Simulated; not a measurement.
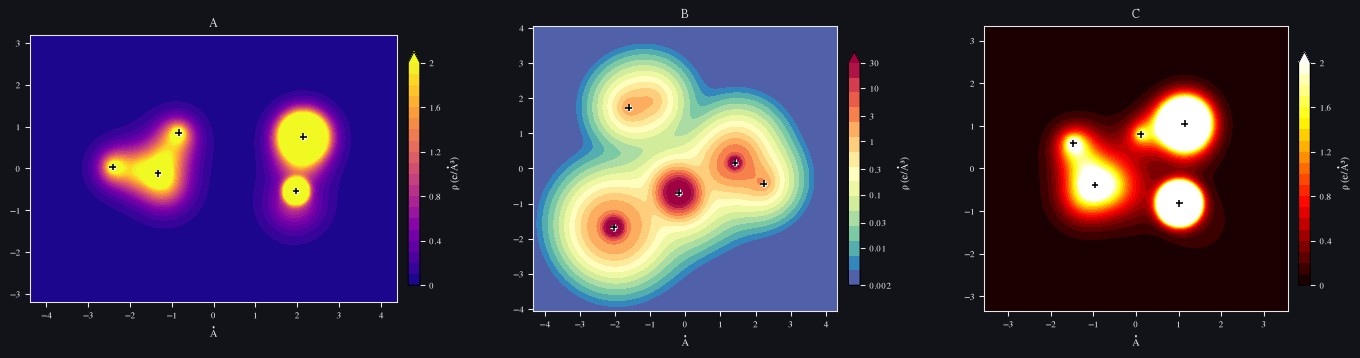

The electron density of 3 systems, each on a plane through atoms (crosses mark nuclei in the plane).

All numbers below come from RKS PBE0-D4/def2-TZVPP.

System 1: CH$_{4}$AlF$_{3}$, the plane of atoms Al1, C2 and H9. A transition-state structure; geometry: PBE0-D4/def2-TZVP.

```xyz
9

Al   -0.6989   -0.2282   -0.7814
C     0.8025   -0.1826    0.5799
F    -0.2585    0.0373   -2.3413
F    -1.9137   -1.2890   -0.4713
H    -0.2449    1.0238    0.5089
F    -1.1055    1.4189    0.0279
H     1.7134   -0.2543   -0.0200
H     0.6658   -1.1026    1.1544
H     1.0399    0.5766    1.3429
```

System 2: BF$_{2}$H···CH$_{4}$, the plane of atoms H8, C2 and H9. The product side of a reaction path; geometry: PBE0-D4/def2-TZVP.

```tsv
atom	x (Å)	y (Å)	z (Å)
B	-0.4114	-1.6337	0.7675
C	0.3602	1.2995	-0.6141
F	-1.1862	-1.9241	-0.2530
F	-0.9487	-1.0152	1.7945
H	1.2871	0.7347	-0.5102
H	0.7403	-1.9368	0.7685
H	-0.3361	0.7507	-1.2481
H	-0.0844	1.4616	0.3678
H	0.5791	2.2631	-1.0729
```

System 3: ClH$_{2}$NZn···H$_{2}$, the plane of atoms Zn1, N5 and H6. The product side of a reaction path; geometry: PBE0-D4/def2-TZVP.

```xyz
7

Zn    0.3993   -0.6383   -0.6513
H    -1.5224   -0.8278    1.3841
Cl    0.0978   -2.6842   -0.9955
H    -1.5237   -0.0899    1.2564
N     0.5617    1.1572   -0.4314
H     1.1935    1.6241   -1.0681
H     0.7937    1.4590    0.5058
```

Match each panel to its system.

Answer. Panel A is system 2, BF$_{2}$H···CH$_{4}$: the plane holds B, C, F and H. C2···B1 (3.33 Å): the density falls to about 0.02 e/Å³ on the way; a weak contact between the two molecules. Panel B is system 3, ClH$_{2}$NZn···H$_{2}$: the plane holds Zn, H, Cl and N. Zn–N (1.82 Å): ρ is about 0.93 e/Å³ halfway. Panel C is system 1, CH$_{4}$AlF$_{3}$: the plane holds Al, C, H and F. C–Al (2.03 Å): the density is about 0.63 e/Å³ at the midpoint.

Timing: 3 timed runs behind this (PBE0-D4/def2-TZVPP; inputs of 7 to 9 atoms) needed 1.4 to 2.8 s of wall time each, on 4 threads of Arm Neoverse V1 or Arm Neoverse V2. Launch command: `dft run in.yaml --threads 4 --pin off --events-out ev --progress --plain --max-ram 9574MiB`. The hosts were shared with other jobs. The program was a development build.
